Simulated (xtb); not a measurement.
Energy and gradient calculation, with input and output: SnH$_{3}$F

SnH$_{3}$F, SMILES [F][SnH3], computed with GFN2-xTB (xtb 6.7.1).

The geometry was optimised with GFN2-xTB.

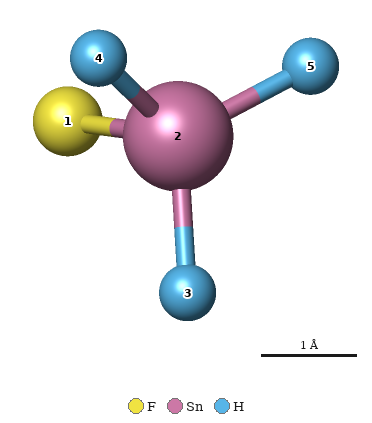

**Figure 1.** The structure as given in the input (ball-and-stick view, seen at a tilt; atoms are numbered from 1 in the order of the input). Sticks mark near contacts.

### Summary

| quantity | value |
| --- | --- |
| outcome | converged |
| electrons treated | 14 |
| total energy | −8.357550 hartree |
| dispersion energy | −0.001438 hartree |
| basis functions | 17 |
| largest force | 0.000 eV/Å |
| HOMO | −12.31 eV |
| LUMO | −5.81 eV |
| dipole moment | 3.51 D |
| hardware | 1 thread of Intel Xeon @ 2.50GHz (Skylake/Cascade Lake), 189 GiB of memory available, shared host |
| peak memory | 0.072 GiB |

### Remarks

Settings chosen away from the usual ones: method = gfn2-xtb; task = gradient; x = {"accuracy": 10}; geo = {"prev": "A"}. These settings are looser than, or depart from, a standard set-up, so the numbers are not reference values for this system.

### Input file (mol.xyz)
```
5

F     -1.253760     0.700618     0.980598
Sn     0.130474    -0.082942    -0.102597
H     -0.536560    -0.045670    -1.625685
H      0.299699    -1.596777     0.565084
H      1.410147     0.951071     0.141100
```

### File input.inp
```
$chrg 0
$spin 0
$end
```

Launch command:
```bash
xtb --gfn2 --grad --acc 10 -I input.inp -- mol.xyz | tee out.txt
```

### Log
```
* xtb version 6.7.1
   ID    Z sym.   atoms
    1    9 F      1
    2   50 Sn     2
    3    1 H      3-5

           -------------------------------------------------
          |                Calculation Setup                |
           -------------------------------------------------

          program call               : xtb --gfn2 --grad --acc 10 -I input.inp -- mol.xyz
          coordinate file            : mol.xyz
          omp threads                :                     1

           -------------------------------------------------
          |                 G F N 2 - x T B                 |
           -------------------------------------------------

      * Hamiltonian:
        H0-scaling (s, p, d)           1.850000    2.230000    2.230000
        zeta-weighting                 0.500000
      * Dispersion:
        s8                             2.700000
        a1                             0.520000
        a2                             5.000000
        s9                             5.000000
      * Repulsion:
        kExp                           1.500000    1.000000
        rExp                           1.000000
      * Coulomb:
        alpha                          2.000000
        third order                    shell-resolved
        anisotropic                    true
        a3                             3.000000
        a5                             4.000000
        cn-shift                       1.200000
        cn-exp                         4.000000
        max-rad                        5.000000

          ...................................................
          :                      SETUP                      :
          :.................................................:
          :  # basis functions                  17          :
          :  # atomic orbitals                  16          :
          :  # shells                            8          :
          :  # electrons                        14          :
          :  max. iterations                   250          :
          :  Hamiltonian                  GFN2-xTB          :
          :  restarted?                      false          :
          :  GBSA solvation                  false          :
          :  PC potential                    false          :
          :  electronic temp.          300.0000000     K    :
          :  accuracy                   10.0000000          :
          :  -> integral cutoff          0.2000000E+02      :
          :  -> integral neglect         0.1000000E-06      :
          :  -> SCF convergence          0.1000000E-04 Eh   :
          :  -> wf. convergence          0.1000000E-02 e    :
          :  Broyden damping             0.4000000          :
          :  net charge                          0          :
          :  unpaired electrons                  0          :
          ...................................................

 iter      E             dE          RMSdq      gap      omega  full diag
   1     -8.3003161 -0.830032E+01  0.343E+00    5.47       0.0  T
   2     -8.3399180 -0.396018E-01  0.612E+00    7.07       1.0  T
   3     -8.3621944 -0.222764E-01  0.427E+00    6.86       1.0  T
   4     -8.3710604 -0.886601E-02  0.771E-01    6.44       1.0  T
   5     -8.3710657 -0.529744E-05  0.561E-01    6.44       1.0  T
   6     -8.3711628 -0.971082E-04  0.148E-01    6.53       1.0  T
   7     -8.3711812 -0.184358E-04  0.697E-02    6.50       1.0  T
   8     -8.3711819 -0.685254E-06  0.231E-02    6.50       1.9  T
   9     -8.3711821 -0.146439E-06  0.147E-03    6.50      30.5  T
  10     -8.3711821 -0.667015E-09  0.825E-04    6.50      54.2  T

   *** convergence criteria satisfied after 10 iterations ***

         #    Occupation            Energy/Eh            Energy/eV
      -------------------------------------------------------------
         1        2.0000           -0.8257690             -22.4703
         2        2.0000           -0.7303568             -19.8740
         3        2.0000           -0.4783153             -13.0156
         4        2.0000           -0.4783134             -13.0156
         5        2.0000           -0.4727360             -12.8638
         6        2.0000           -0.4523980             -12.3104
         7        2.0000           -0.4523962             -12.3103 (HOMO)
         8                         -0.2135070              -5.8098 (LUMO)
         9                         -0.1697936              -4.6203
        10                         -0.1697878              -4.6202
        11                         -0.1459573              -3.9717
        12                         -0.0909320              -2.4744
       ...                                ...                  ...
        16                          0.5927638              16.1299
      -------------------------------------------------------------
                  HL-Gap            0.2388893 Eh            6.5005 eV
             Fermi-level           -0.3329516 Eh           -9.0601 eV

 SCC (total)                   0 d,  0 h,  0 min,  0.005 sec
 SCC setup                      ...        0 min,  0.000 sec (  2.478%)
 Dispersion                     ...        0 min,  0.000 sec (  0.831%)
 classical contributions        ...        0 min,  0.000 sec (  0.438%)
 integral evaluation            ...        0 min,  0.001 sec ( 14.086%)
 iterations                     ...        0 min,  0.003 sec ( 58.277%)
 molecular gradient             ...        0 min,  0.001 sec ( 19.985%)
 printout                       ...        0 min,  0.000 sec (  3.399%)

         :::::::::::::::::::::::::::::::::::::::::::::::::::::
         ::                     SUMMARY                     ::
         :::::::::::::::::::::::::::::::::::::::::::::::::::::
         :: total energy              -8.357549862832 Eh    ::
         :: gradient norm              0.000014199933 Eh/a0 ::
         :: HOMO-LUMO gap              6.500507962945 eV    ::
         ::.................................................::
         :: SCC energy                -8.371181893878 Eh    ::
         :: -> isotropic ES            0.020644146781 Eh    ::
         :: -> anisotropic ES          0.000416162349 Eh    ::
         :: -> anisotropic XC         -0.001139412813 Eh    ::
         :: -> dispersion             -0.001437720000 Eh    ::
         :: repulsion energy           0.013632031046 Eh    ::
         :: add. restraining           0.000000000000 Eh    ::
         :: total charge              -0.000000000000 e     ::
         :::::::::::::::::::::::::::::::::::::::::::::::::::::

           -------------------------------------------------
          |                Property Printout                |
           -------------------------------------------------

    * Orbital Energies and Occupations

         #    Occupation            Energy/Eh            Energy/eV
      -------------------------------------------------------------
         1        2.0000           -0.8257690             -22.4703
         2        2.0000           -0.7303568             -19.8740
         3        2.0000           -0.4783153             -13.0156
         4        2.0000           -0.4783134             -13.0156
         5        2.0000           -0.4727360             -12.8638
         6        2.0000           -0.4523980             -12.3104
         7        2.0000           -0.4523962             -12.3103 (HOMO)
         8                         -0.2135070              -5.8098 (LUMO)
         9                         -0.1697936              -4.6203
        10                         -0.1697878              -4.6202
        11                         -0.1459573              -3.9717
        12                         -0.0909320              -2.4744
        13                         -0.0909305              -2.4743
        14                          0.3976669              10.8211
        15                          0.5927520              16.1296
        16                          0.5927638              16.1299
      -------------------------------------------------------------
                  HL-Gap            0.2388893 Eh            6.5005 eV
             Fermi-level           -0.3329516 Eh           -9.0601 eV

     #   Z          covCN         q      C6AA      α(0)
     1   9 F        0.709    -0.315    12.505     4.176
     2  50 Sn       3.511     0.220   325.764    33.044
     3   1 H        0.934     0.032     2.562     2.503
     4   1 H        0.934     0.032     2.563     2.503
     5   1 H        0.934     0.032     2.563     2.503

 Mol. C6AA /au·bohr⁶  :        683.594545
 Mol. C8AA /au·bohr⁸  :      54007.171014
 Mol. α(0) /au        :         44.728767

Wiberg/Mayer (AO) data.
largest (>0.10) Wiberg bond orders for each atom

 ---------------------------------------------------------------------------
     #   Z sym  total        # sym  WBO       # sym  WBO       # sym  WBO
 ---------------------------------------------------------------------------
     1   9 F    1.136 --     2 Sn   0.940
     2  50 Sn   3.009 --     1 F    0.940     5 H    0.690     4 H    0.690
                             3 H    0.690
     3   1 H    0.999 --     2 Sn   0.690     4 H    0.122     5 H    0.122
     4   1 H    0.999 --     2 Sn   0.690     3 H    0.122     5 H    0.122
     5   1 H    0.999 --     2 Sn   0.690     3 H    0.122     4 H    0.122
 ---------------------------------------------------------------------------

Topologies differ in total number of bonds
Writing topology from bond orders to xtbtopo.mol

molecular dipole:
                 x           y           z       tot (Debye)
 q only:        0.871      -0.493      -0.681
   full:        0.993      -0.562      -0.777       3.509
molecular quadrupole (traceless):
                xx          xy          yy          xz          yz          zz
 q only:       -1.041       1.620       0.956       2.269      -1.267       0.085
  q+dip:       -1.467       2.291       1.344       3.202      -1.792       0.123
   full:       -1.331       2.076       1.221       2.904      -1.624       0.110

           -------------------------------------------------
          | TOTAL ENERGY               -8.357549862832 Eh   |
          | GRADIENT NORM               0.000014199933 Eh/α |
          | HOMO-LUMO GAP               6.500507962945 eV   |
           -------------------------------------------------

------------------------------------------------------------------------
------------------------------------------------------------------------
 total:
 *  cpu-time:     0 d,  0 h,  0 min,  0.025 sec
 * ratio c/w:     1.000 speedup
 SCF:
 *  cpu-time:     0 d,  0 h,  0 min,  0.005 sec
 * ratio c/w:     0.999 speedup
```

### Standard error
```
normal termination of xtb
```
